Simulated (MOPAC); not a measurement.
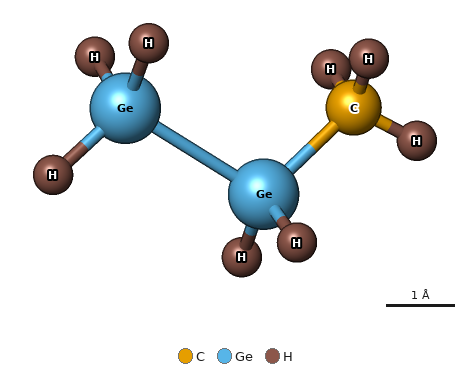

**Figure 1.** The input geometry (ball-and-stick view, seen at a tilt). Sticks mark near contacts. Bond lengths as drawn: C–Ge 1.94 Å, C–H 1.09 to 1.10 Å, Ge–Ge 2.49 Å and Ge–H 1.52 to 1.53 Å.

**Single-point calculation of CH₈Ge₂ (charge +1)**

The run: single-point calculation of CH₈Ge₂, charge +1, multiplicity 2. Method and program: PM6-D3, unrestricted, dispersion D3 (MOPAC 23.2.5).

The geometry was optimised with PM6-D3.

Input (run.mop):
```
UHF DOUBLET 1SCF DISP CHARGE=1 PM6-D3 THREADS=1 AUX(PRECISION=6)


C     -1.114411 1     1.268214 1    -0.502717 1
Ge    -0.403581 1    -0.531588 1    -0.691282 1
Ge     1.387239 1    -0.805080 1     1.015612 1
H     -0.338945 1     2.026446 1    -0.653127 1
H     -1.536480 1     1.433330 1     0.494002 1
H     -1.908374 1     1.461740 1    -1.231597 1
H      0.213375 1    -0.685106 1    -2.070714 1
H     -1.504424 1    -1.538233 1    -0.405245 1
H      0.765079 1    -0.586680 1     2.392822 1
H      2.466073 1     0.240000 1     0.741019 1
H      1.955982 1    -2.216407 1     0.895023 1
```

Hardware: 1 thread of Arm Neoverse N1, 98 GiB of memory available, shared host.

Launch command:
```bash
mopac run.mop
```

Output:
```
MOPAC v23.2.5
PM6-D3 CALCULATION RESULTS

 *  PM6-D3     - CORRECT DISPERSION USING D3 METHOD
 *  DOUBLET    - SPIN STATE DEFINED AS A DOUBLET
 *  UHF        - UNRESTRICTED HARTREE-FOCK CALCULATION
 *
 *
 *
 *                 CHARGE ON SYSTEM = +1
 *
 *
 *
 *  1SCF       - DO 1 SCF AND THEN STOP
 *  THREADS=1  - MULTI-THREADING NOT USED
 *  AUX        - OUTPUT AUXILIARY INFORMATION
 *  DISP       - PRINT DISPERSION AND HYDROGEN BOND ENERGIES
UHF DOUBLET 1SCF DISP CHARGE=1 PM6-D3 THREADS=1 AUX(PRECISION=6)

   ATOM   CHEMICAL          X               Y               Z
  NUMBER   SYMBOL      (ANGSTROMS)     (ANGSTROMS)     (ANGSTROMS)

     1       C         -1.11441100  *   1.26821400  *  -0.50271700  *
     2      Ge         -0.40358100  *  -0.53158800  *  -0.69128200  *
     3      Ge          1.38723900  *  -0.80508000  *   1.01561200  *
     4       H         -0.33894500  *   2.02644600  *  -0.65312700  *
     5       H         -1.53648000  *   1.43333000  *   0.49400200  *
     6       H         -1.90837400  *   1.46174000  *  -1.23159700  *
     7       H          0.21337500  *  -0.68510600  *  -2.07071400  *
     8       H         -1.50442400  *  -1.53823300  *  -0.40524500  *
     9       H          0.76507900  *  -0.58668000  *   2.39282200  *
    10       H          2.46607300  *   0.24000000  *   0.74101900  *
    11       H          1.95598200  *  -2.21640700  *   0.89502300  *

          CARTESIAN COORDINATES

    NO.       ATOM           X           Y           Z

     1         C         -1.1144      1.2682     -0.5027
     2        Ge         -0.4036     -0.5316     -0.6913
     3        Ge          1.3872     -0.8051      1.0156
     4         H         -0.3389      2.0264     -0.6531
     5         H         -1.5365      1.4333      0.4940
     6         H         -1.9084      1.4617     -1.2316
     7         H          0.2134     -0.6851     -2.0707
     8         H         -1.5044     -1.5382     -0.4052
     9         H          0.7651     -0.5867      2.3928
    10         H          2.4661      0.2400      0.7410
    11         H          1.9560     -2.2164      0.8950

           Empirical Formula: C H8 Ge2  =    11 atoms

      MOLECULAR POINT GROUP   :   Cs

 DOUBLET STATE CALCULATION

          UHF CALCULATION, NO. OF ALPHA ELECTRONS =   10
                           NO. OF BETA  ELECTRONS =    9

 -------------------------------------------------------------------------------
 UHF DOUBLET 1SCF DISP CHARGE=1 PM6-D3 THREADS=1 AUX(PRECISION=6)

     1SCF WAS SPECIFIED, SO BFGS WAS NOT USED
     SCF FIELD WAS ACHIEVED

                              PM6-D3 CALCULATION

          FINAL HEAT OF FORMATION =        241.80634 KCAL/MOL =    1011.71774 KJ/MOL

          TOTAL ENERGY            =      -8790.97883 KCAL/MOL = ELECTRONIC ENERGY + CORE-CORE REPULSION
          ENERGY OF ATOMS         =       9034.42992 KCAL/MOL
                              SUM =        243.45110 KCAL/MOL
          DISPERSION ENERGY       =         -1.64475 KCAL/MOL
                              SUM =        241.80634 KCAL/MOL = FINAL HEAT OF FORMATION

          TOTAL ENERGY            =       -381.21292 EV
          ELECTRONIC ENERGY       =      -1271.40601 EV
          CORE-CORE REPULSION     =        890.19308 EV
          COSMO AREA              =        135.73 SQUARE ANGSTROMS
          COSMO VOLUME            =        130.56 CUBIC ANGSTROMS

          IONIZATION POTENTIAL    =         15.046415 EV
          ALPHA SOMO LUMO (EV)    =        -15.046 -5.854
          BETA  SOMO LUMO (EV)    =        -15.902 -9.584
          NO. OF ALPHA ELECTRONS  =         10
          NO. OF BETA  ELECTRONS  =          9
          MOLECULAR WEIGHT        =        165.2542         POINT GROUP:  Cs

          MOLECULAR DIMENSIONS (Angstroms)

            Atom       Atom       Distance
            H    11    H     6     5.74322
            H    10    H     8     4.05097
            H     7    H     9     3.94749

          SCF CALCULATIONS        =          1

          WALL-CLOCK TIME         =      0.020 SECONDS
          COMPUTATION TIME        =      0.019 SECONDS

   ATOM   CHEMICAL          X               Y               Z
  NUMBER   SYMBOL      (ANGSTROMS)     (ANGSTROMS)     (ANGSTROMS)

     1       C         -1.11441100  *   1.26821400  *  -0.50271700  *
     2      Ge         -0.40358100  *  -0.53158800  *  -0.69128200  *
     3      Ge          1.38723900  *  -0.80508000  *   1.01561200  *
     4       H         -0.33894500  *   2.02644600  *  -0.65312700  *
     5       H         -1.53648000  *   1.43333000  *   0.49400200  *
     6       H         -1.90837400  *   1.46174000  *  -1.23159700  *
     7       H          0.21337500  *  -0.68510600  *  -2.07071400  *
     8       H         -1.50442400  *  -1.53823300  *  -0.40524500  *
     9       H          0.76507900  *  -0.58668000  *   2.39282200  *
    10       H          2.46607300  *   0.24000000  *   0.74101900  *
    11       H          1.95598200  *  -2.21640700  *   0.89502300  *

                             CARTESIAN COORDINATES

   1    C       -1.114411000     1.268214000    -0.502717000
   2   Ge       -0.403581000    -0.531588000    -0.691282000
   3   Ge        1.387239000    -0.805080000     1.015612000
   4    H       -0.338945000     2.026446000    -0.653127000
   5    H       -1.536480000     1.433330000     0.494002000
   6    H       -1.908374000     1.461740000    -1.231597000
   7    H        0.213375000    -0.685106000    -2.070714000
   8    H       -1.504424000    -1.538233000    -0.405245000
   9    H        0.765079000    -0.586680000     2.392822000
  10    H        2.466073000     0.240000000     0.741019000
  11    H        1.955982000    -2.216407000     0.895023000

           Empirical Formula: C H8 Ge2  =    11 atoms

      MOLECULAR POINT GROUP   :   Cs

          ALPHA EIGENVALUES
 -29.16564 -24.51831 -22.98149 -18.75356 -18.52472 -17.18710 -17.16327 -16.31820
 -16.09481 -15.04641  -5.85381  -3.44604  -2.51575  -2.46833  -2.23898  -2.10460
  -1.60927   1.31435   1.38451   2.47692

           BETA EIGENVALUES
 -29.09746 -24.30300 -22.60314 -18.66726 -18.17941 -16.99762 -16.95782 -16.10662
 -15.90227  -9.58412  -5.56926  -3.27542  -2.31730  -2.30332  -2.07503  -1.95972
  -1.52966   1.37262   1.39578   2.49342

              NET ATOMIC CHARGES AND DIPOLE CONTRIBUTIONS

  ATOM NO.   TYPE          CHARGE      No. of ELECS.   s-Pop       p-Pop
    1          C          -0.653119        4.6531     1.10172     3.55140
    2         Ge           0.389142        3.6109     1.22728     2.38358
    3         Ge           0.063002        3.9370     1.24876     2.68824
    4          H           0.204004        0.7960     0.79600
    5          H           0.204024        0.7960     0.79598
    6          H           0.229444        0.7706     0.77056
    7          H           0.094858        0.9051     0.90514
    8          H           0.094876        0.9051     0.90512
    9          H           0.124600        0.8754     0.87540
   10          H           0.124583        0.8754     0.87542
   11          H           0.124588        0.8754     0.87541
 DIPOLE           X         Y         Z       TOTAL
 POINT-CHG.     0.047    -0.388    -0.151     0.419
 HYBRID        -0.073     0.257     0.057     0.273
 SUM           -0.026    -0.130    -0.095     0.163

          ATOMIC ORBITAL ELECTRON POPULATIONS

     Atom    s        px        py        pz
    1  C   1.10172   1.19717   1.12434   1.22989
    2 Ge   1.22728   0.73433   0.87585   0.77340
    3 Ge   1.24876   0.80700   1.04851   0.83273
    4  H   0.79600
    5  H   0.79598
    6  H   0.77056
    7  H   0.90514
    8  H   0.90512
    9  H   0.87540
   10  H   0.87542
   11  H   0.87541

                    (SZ)    =    0.500000
                    (S**2)  =    0.751828

          ATOMIC ORBITAL SPIN POPULATIONS

    Atom   Total    s     px     py     pz
         Atomic
    1  C  0.0596  0.001  0.029  0.019  0.010
    2 Ge  0.3153 -0.012  0.173 -0.005  0.160
    3 Ge  0.4609 -0.000  0.240  0.004  0.218
    4  H -0.0010 -0.001
    5  H -0.0011 -0.001
    6  H  0.0246  0.025
    7  H  0.0375  0.038
    8  H  0.0375  0.038
    9  H  0.0208  0.021
   10  H  0.0208  0.021
   11  H  0.0252  0.025

 *                    *
 * JOB ENDED NORMALLY *
 *                    *

 TOTAL JOB TIME:             0.03 SECONDS

 == MOPAC DONE ==
```

Summary:

```tsv
quantity	value
outcome	converged
total energy	−14.009316 hartree
dispersion energy	−0.002621 hartree
heat of formation	241.81 kcal/mol
basis functions	20
⟨S²⟩	0.752
peak memory	0.09 GiB
```

Remarks:

MOPAC's energies along a path are heats of formation.
